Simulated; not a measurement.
# Formation energy and levels of the self-interstitial N_i (9-fold void) in Be3N2 (P6_3/mmc)

Aim: at which Fermi levels does N_i (9-fold void) in Be3N2 (P6_3/mmc) change its charge? The model is a cell of 120 host atoms with 1 N put in.

Program: an electronic-structure code. Level of theory: place-levels on PBEsol runs: charge-transition levels and formation energies with image-charge correction and potential alignment at the atomic sites. Results are calculated unless marked as measured.

### 1. The starting structure

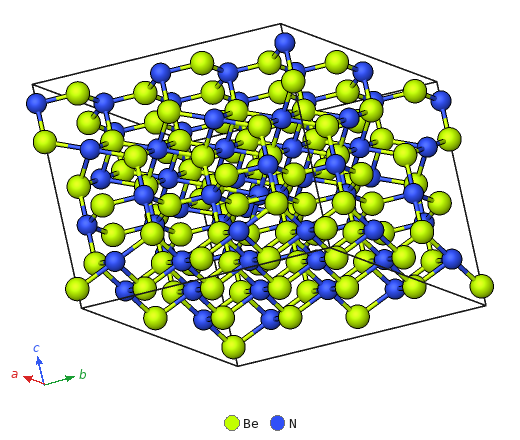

Start, viewed from a free direction; beryllium green, nitrogen blue. Some periodic images of atoms are drawn too.

The cell holds 121 atoms: 72 Be and 49 N. Cell: a = 9.829 Å, b = 9.829 Å, c = 9.710 Å, α = 90.0°, β = 90.0°, γ = 120.0°. It derives from Be3N2 (space group P6_3/mmc). Nearest the centre at fractional (0.500, 0.833, 0.836): N121 at 0.00 Å, N118 at 1.84 Å, Be107 at 1.84 Å, Be48 at 1.84 Å, N60 at 1.84 Å, N89 at 1.84 Å, Be76 at 1.84 Å, Be97 at 1.84 Å.

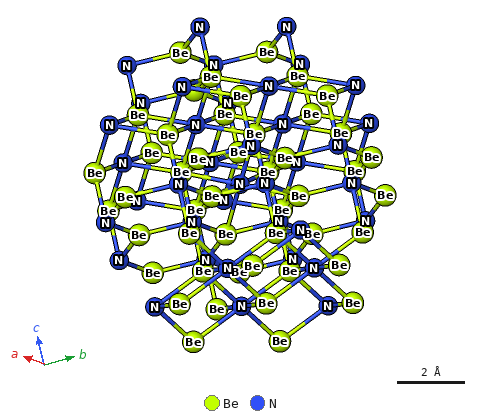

The atoms within 5 Å of the centre.

The host's dielectric constants go in as inputs: (4.54, 4.54, 5.47) for the electrons alone, (11.71, 11.71, 32.82) with the ions, from a response run on this crystal (DFPT, PBEsol) at that run's own cell.

The cell's shortest repeat is 9.7 Å.

### 2. Charge states

A transition level is the Fermi level at which two charge states cost the same, so each charge needs its own total energy, at its own relaxed structure.

Random displacements of about 0.05 Å break the site symmetry at the start, so that the relaxation can reach a distorted minimum if there is one. Forces are taken at one point at (¼, ¼, ¼). The cell holds 3 electrons more than the neutral one, with a uniform background that keeps it neutral on the whole.

The sampling was tested on the host first: at the k-points planned (1x1x1 shifted 0.25 0.25 0.25) its energy lies -0.001 eV an atom from the dense-mesh value, under the bound of 0.02 eV set for this test; that bounds the host's error, not the defect's.

One state's input; the others differ in charge, spin, start and seed, and in occupations where the table says so.

Input file qm3.relax/input.yaml:

```yaml
crystal:
  lattice:
    - [8.51188336, 4.91433815, 0.0]
    - [-8.51188336, 4.91433815, 0.0]
    - [0.0, 0.0, 9.71005664]
  atoms:
    - { symbol: Be, position: [0.0, 0.33333333, 0.07824696] }
    - { symbol: Be, position: [0.16666667, 0.16666667, 0.07824696] }
    - { symbol: Be, position: [0.33333333, 0.0, 0.07824696] }
    - { symbol: Be, position: [0.0, 0.16666667, 0.57824696] }
    - { symbol: Be, position: [0.16666667, 0.0, 0.57824696] }
    - { symbol: Be, position: [0.33333333, 0.33333333, 0.57824696] }
    - { symbol: Be, position: [0.0, 0.16666667, 0.92175304] }
    - { symbol: Be, position: [0.16666667, 0.0, 0.92175304] }
    - { symbol: Be, position: [0.33333333, 0.33333333, 0.92175304] }
    - { symbol: Be, position: [0.0, 0.33333333, 0.42175304] }
    - { symbol: Be, position: [0.16666667, 0.16666667, 0.42175304] }
    - { symbol: Be, position: [0.33333333, 0.0, 0.42175304] }
    - { symbol: Be, position: [0.0, 0.0, 0.25] }
    - { symbol: Be, position: [0.16666667, 0.33333333, 0.25] }
    - { symbol: Be, position: [0.33333333, 0.16666667, 0.25] }
    - { symbol: Be, position: [0.0, 0.0, 0.75] }
    - { symbol: Be, position: [0.16666667, 0.33333333, 0.75] }
    - { symbol: Be, position: [0.33333333, 0.16666667, 0.75] }
    - { symbol: "N", position: [0.0, 0.0, 0.0] }
    - { symbol: "N", position: [0.16666667, 0.33333333, 0.0] }
    - { symbol: "N", position: [0.33333333, 0.16666667, 0.0] }
    - { symbol: "N", position: [0.0, 0.0, 0.5] }
    - { symbol: "N", position: [0.16666667, 0.33333333, 0.5] }
    - { symbol: "N", position: [0.33333333, 0.16666667, 0.5] }
    - { symbol: "N", position: [0.0, 0.33333333, 0.25] }
    - { symbol: "N", position: [0.16666667, 0.16666667, 0.25] }
    - { symbol: "N", position: [0.33333333, 0.0, 0.25] }
    - { symbol: "N", position: [0.0, 0.16666667, 0.75] }
    - { symbol: "N", position: [0.16666667, 0.0, 0.75] }
    - { symbol: "N", position: [0.33333333, 0.33333333, 0.75] }
    - { symbol: Be, position: [0.0, 0.83333333, 0.07824696] }
    - { symbol: Be, position: [0.16666667, 0.66666667, 0.07824696] }
    - { symbol: Be, position: [0.33333333, 0.5, 0.07824696] }
    - { symbol: Be, position: [0.0, 0.66666667, 0.57824696] }
    - { symbol: Be, position: [0.16666667, 0.5, 0.57824696] }
    - { symbol: Be, position: [0.33333333, 0.83333333, 0.57824696] }
    - { symbol: Be, position: [0.0, 0.66666667, 0.92175304] }
    - { symbol: Be, position: [0.16666667, 0.5, 0.92175304] }
    - { symbol: Be, position: [0.33333333, 0.83333333, 0.92175304] }
    - { symbol: Be, position: [0.0, 0.83333333, 0.42175304] }
    - { symbol: Be, position: [0.16666667, 0.66666667, 0.42175304] }
    - { symbol: Be, position: [0.33333333, 0.5, 0.42175304] }
    - { symbol: Be, position: [0.0, 0.5, 0.25] }
    - { symbol: Be, position: [0.16666667, 0.83333333, 0.25] }
    - { symbol: Be, position: [0.33333333, 0.66666667, 0.25] }
    - { symbol: Be, position: [0.0, 0.5, 0.75] }
    - { symbol: Be, position: [0.16666667, 0.83333333, 0.75] }
    - { symbol: Be, position: [0.33333333, 0.66666667, 0.75] }
    - { symbol: "N", position: [0.0, 0.5, 0.0] }
    - { symbol: "N", position: [0.16666667, 0.83333333, 0.0] }
    - { symbol: "N", position: [0.33333333, 0.66666667, 0.0] }
    - { symbol: "N", position: [0.0, 0.5, 0.5] }
    - { symbol: "N", position: [0.16666667, 0.83333333, 0.5] }
    - { symbol: "N", position: [0.33333333, 0.66666667, 0.5] }
    - { symbol: "N", position: [0.0, 0.83333333, 0.25] }
    - { symbol: "N", position: [0.16666667, 0.66666667, 0.25] }
    - { symbol: "N", position: [0.33333333, 0.5, 0.25] }
    - { symbol: "N", position: [0.0, 0.66666667, 0.75] }
    - { symbol: "N", position: [0.16666667, 0.5, 0.75] }
    - { symbol: "N", position: [0.33333333, 0.83333333, 0.75] }
    - { symbol: Be, position: [0.5, 0.33333333, 0.07824696] }
    - { symbol: Be, position: [0.66666667, 0.16666667, 0.07824696] }
    - { symbol: Be, position: [0.83333333, 0.0, 0.07824696] }
    - { symbol: Be, position: [0.5, 0.16666667, 0.57824696] }
    - { symbol: Be, position: [0.66666667, 0.0, 0.57824696] }
    - { symbol: Be, position: [0.83333333, 0.33333333, 0.57824696] }
    - { symbol: Be, position: [0.5, 0.16666667, 0.92175304] }
    - { symbol: Be, position: [0.66666667, 0.0, 0.92175304] }
    - { symbol: Be, position: [0.83333333, 0.33333333, 0.92175304] }
    - { symbol: Be, position: [0.5, 0.33333333, 0.42175304] }
    - { symbol: Be, position: [0.66666667, 0.16666667, 0.42175304] }
    - { symbol: Be, position: [0.83333333, 0.0, 0.42175304] }
    - { symbol: Be, position: [0.5, 0.0, 0.25] }
    - { symbol: Be, position: [0.66666667, 0.33333333, 0.25] }
    - { symbol: Be, position: [0.83333333, 0.16666667, 0.25] }
    - { symbol: Be, position: [0.5, 0.0, 0.75] }
    - { symbol: Be, position: [0.66666667, 0.33333333, 0.75] }
    - { symbol: Be, position: [0.83333333, 0.16666667, 0.75] }
    - { symbol: "N", position: [0.5, 0.0, 0.0] }
    - { symbol: "N", position: [0.66666667, 0.33333333, 0.0] }
    - { symbol: "N", position: [0.83333333, 0.16666667, 0.0] }
    - { symbol: "N", position: [0.5, 0.0, 0.5] }
    - { symbol: "N", position: [0.66666667, 0.33333333, 0.5] }
    - { symbol: "N", position: [0.83333333, 0.16666667, 0.5] }
    - { symbol: "N", position: [0.5, 0.33333333, 0.25] }
    - { symbol: "N", position: [0.66666667, 0.16666667, 0.25] }
    - { symbol: "N", position: [0.83333333, 0.0, 0.25] }
    - { symbol: "N", position: [0.5, 0.16666667, 0.75] }
    - { symbol: "N", position: [0.66666667, 0.0, 0.75] }
    - { symbol: "N", position: [0.83333333, 0.33333333, 0.75] }
    - { symbol: Be, position: [0.5, 0.83333333, 0.07824696] }
    - { symbol: Be, position: [0.66666667, 0.66666667, 0.07824696] }
    - { symbol: Be, position: [0.83333333, 0.5, 0.07824696] }
    - { symbol: Be, position: [0.5, 0.66666667, 0.57824696] }
    - { symbol: Be, position: [0.66666667, 0.5, 0.57824696] }
    - { symbol: Be, position: [0.83333333, 0.83333333, 0.57824696] }
    - { symbol: Be, position: [0.5, 0.66666667, 0.92175304] }
    - { symbol: Be, position: [0.66666667, 0.5, 0.92175304] }
    - { symbol: Be, position: [0.83333333, 0.83333333, 0.92175304] }
    - { symbol: Be, position: [0.5, 0.83333333, 0.42175304] }
    - { symbol: Be, position: [0.66666667, 0.66666667, 0.42175304] }
    - { symbol: Be, position: [0.83333333, 0.5, 0.42175304] }
    - { symbol: Be, position: [0.5, 0.5, 0.25] }
    - { symbol: Be, position: [0.66666667, 0.83333333, 0.25] }
    - { symbol: Be, position: [0.83333333, 0.66666667, 0.25] }
    - { symbol: Be, position: [0.5, 0.5, 0.75] }
    - { symbol: Be, position: [0.66666667, 0.83333333, 0.75] }
    - { symbol: Be, position: [0.83333333, 0.66666667, 0.75] }
    - { symbol: "N", position: [0.5, 0.5, 0.0] }
    - { symbol: "N", position: [0.66666667, 0.83333333, 0.0] }
    - { symbol: "N", position: [0.83333333, 0.66666667, 0.0] }
    - { symbol: "N", position: [0.5, 0.5, 0.5] }
    - { symbol: "N", position: [0.66666667, 0.83333333, 0.5] }
    - { symbol: "N", position: [0.83333333, 0.66666667, 0.5] }
    - { symbol: "N", position: [0.5, 0.83333333, 0.25] }
    - { symbol: "N", position: [0.66666667, 0.66666667, 0.25] }
    - { symbol: "N", position: [0.83333333, 0.5, 0.25] }
    - { symbol: "N", position: [0.5, 0.66666667, 0.75] }
    - { symbol: "N", position: [0.66666667, 0.5, 0.75] }
    - { symbol: "N", position: [0.83333333, 0.83333333, 0.75] }
    - { symbol: "N", position: [0.5, 0.833333, 0.835757] }
  host:
    repeats: [2, 2, 1]
    atoms:
      - { symbol: Be, position: [0.0, 0.66666667, 0.07824696] }
      - { symbol: Be, position: [0.33333333, 0.33333333, 0.07824696] }
      # ... 28 more atoms of the perfect host
total_charge: -3
basis:
  ecutwfc: 420
  xc_grid: 2
hamiltonian:
  xc: pbesol
kpoints:
  mp_grid: { grid: [1, 1, 1], shift: [0.25, 0.25, 0.25] }
scf:
  occupations: { method: fixed }
  max_iter: 100
output:
  forces: true
  charged_corrections:
    epsilon: [4.54, 4.54, 5.47]
    static_epsilon: [11.71, 11.71, 32.82]
    defect_position: [0.5, 0.833333, 0.835757]
relax:
  f_tol: 0.02
  max_steps: 80
  random_displacement: { amplitude: 0.05, seed: 1648 }
checkpoint:
  write: "../qm3.relax.run"
  compress: false
  write_wavefunctions: true
  write_every: 100000
```

Run with:

```sh
dft run input.yaml --threads 4 --pin off --max-ram 7536MiB --backend cpu --events-out ev --progress --plain --runs-dir out
```

The relaxed structure is kept and the sampling changed to a 2×2×2 shifted mesh.

The run of this state that the levels use, under PBEsol:

Input file qm3.point/input.yaml:

```yaml
crystal:
  checkpoint: "../qm3.relax.run"
  host: checkpoint
total_charge: -3
basis:
  ecutwfc: 420
  xc_grid: 2
hamiltonian:
  xc: pbesol
kpoints:
  mp_grid: { grid: [2, 2, 2], shift: [0.5, 0.5, 0.5] }
scf:
  occupations: { method: fermi_dirac, width: 0.01 }
  max_iter: 100
output:
  forces: true
  eigenvalues: true
  charged_corrections:
    epsilon: [4.54, 4.54, 5.47]
    static_epsilon: [11.71, 11.71, 32.82]
    defect_position: [0.5, 0.833333, 0.835757]
  eigenstates: { localisation: true }
  populations: true
checkpoint:
  read: "../qm3.relax.run"
  write: "../qm3.point.run"
  compress: false
  write_wavefunctions: false
  write_every: 100000
```

Relaxations under PBEsol at one point at (¼, ¼, ¼); times on 4 threads of Intel Xeon Platinum 8488C (Sapphire Rapids), shared host:

```csv
charge,moment (μB),occupations,outcome,steps,largest displacement against the far atoms (Å),time
−3,0,fixed,converged,11,1.02,1.8 min
−3,2,fixed,converged,15,1.10,3.7 min
−2,1,fixed,converged,14,1.10,3.4 min
−1,0,fixed,not converged,-,-,47 s
−1,0,fermi-dirac,converged,13,1.02,1.8 min
−1,2,fixed,converged,16,0.95,4.1 min
0,1,fixed,converged,15,1.28,4.4 min
+1,0,fixed,not converged,-,-,43 s
+1,0,fermi-dirac,converged,20,1.31,2.6 min
+1,2,fixed,converged,16,1.26,3.8 min
```

Single points under PBEsol at a 2×2×2 shifted mesh; times on 4 threads of Intel Xeon Platinum 8488C (Sapphire Rapids), shared host:

```csv
charge,moment (μB),occupations,outcome,time
−3,0,fermi-dirac,converged,69 s
−3,2,fermi-dirac,converged,2.5 min
−2,1,fermi-dirac,converged,2.1 min
−1,0,fermi-dirac,converged,73 s
−1,2,fermi-dirac,converged,2.3 min
0,1,fermi-dirac,converged,2.3 min
+1,0,fermi-dirac,converged,65 s
+1,2,fermi-dirac,converged,2.2 min
```

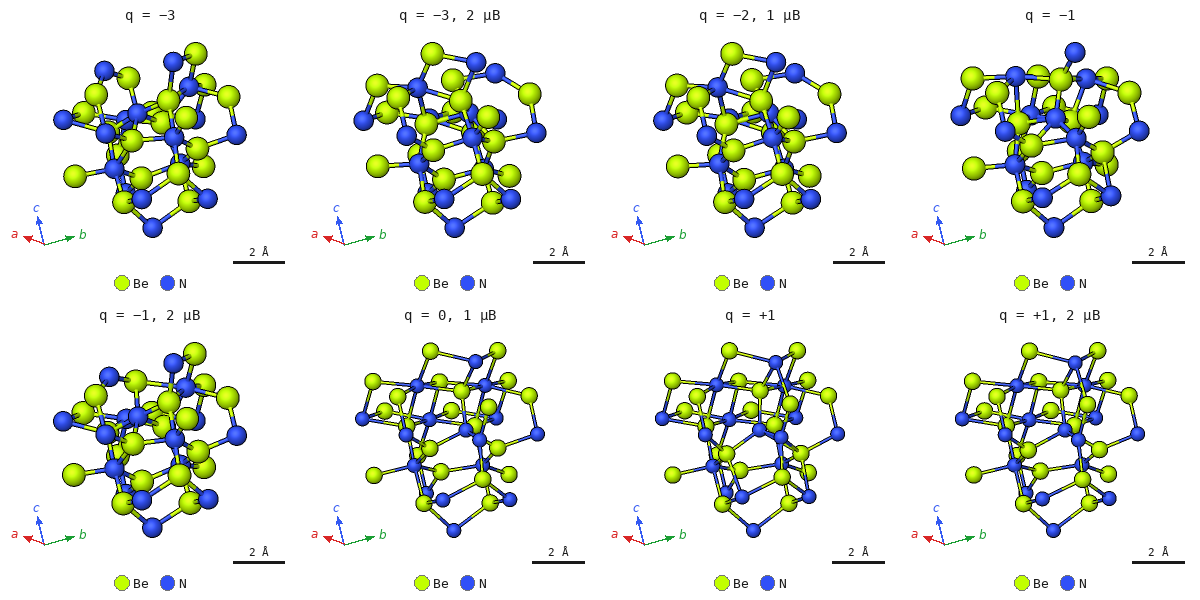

The structures near the centre after relaxation with PBEsol, by charge.

Distances (Å) from N121 to the nearest atoms after relaxation with PBEsol:

| charge | moment (μB) | 1. | 2. | 3. | 4. | 5. | 6. |
| --- | --- | --- | --- | --- | --- | --- | --- |
| −3 | 0 | Be 1.55 | Be 1.56 | Be 1.56 | Be 1.61 | Be 1.63 | N 2.23 |
| −3 | 2 | Be 1.58 | Be 1.59 | Be 1.63 | Be 1.64 | Be 1.74 | N 1.95 |
| −2 | 1 | Be 1.58 | Be 1.59 | Be 1.63 | Be 1.64 | Be 1.74 | N 1.95 |
| −1 | 0 | N 1.42 | Be 1.52 | Be 1.62 | Be 1.76 | Be 1.77 | Be 2.27 |
| −1 | 2 | Be 1.60 | Be 1.62 | Be 1.71 | Be 1.71 | Be 1.73 | N 1.98 |
| 0 | 1 | N 1.35 | Be 1.56 | Be 1.62 | Be 1.62 | Be 2.35 | Be 2.47 |
| +1 | 0 | N 1.27 | Be 1.60 | Be 1.61 | Be 2.00 | Be 2.36 | Be 2.43 |
| +1 | 2 | N 1.28 | Be 1.61 | Be 1.70 | Be 1.71 | Be 2.34 | Be 2.51 |

(Continued in part 2 of 2.)

[Logs are printed without paths, hosts, clocks, repeated set-up lines and the standing remarks that a program may print on its own settings, such as how far it seeks lower states.]

[Hosts, paths, dates, database ids (printed as entryN), source tags and the programs' standing remarks are cut or masked in the printed files.]

[Where a table of states has a column of steps, it counts the stored structures, which are thinned; the runs took as many ionic steps or more.]

[A defect's name tells the site on which it was built; relaxed atoms can leave that site.]

[For some hosts the program warned that the k-mesh of the response run may be too coarse for force constants and the static dielectric constant; such warnings are not shown here.]
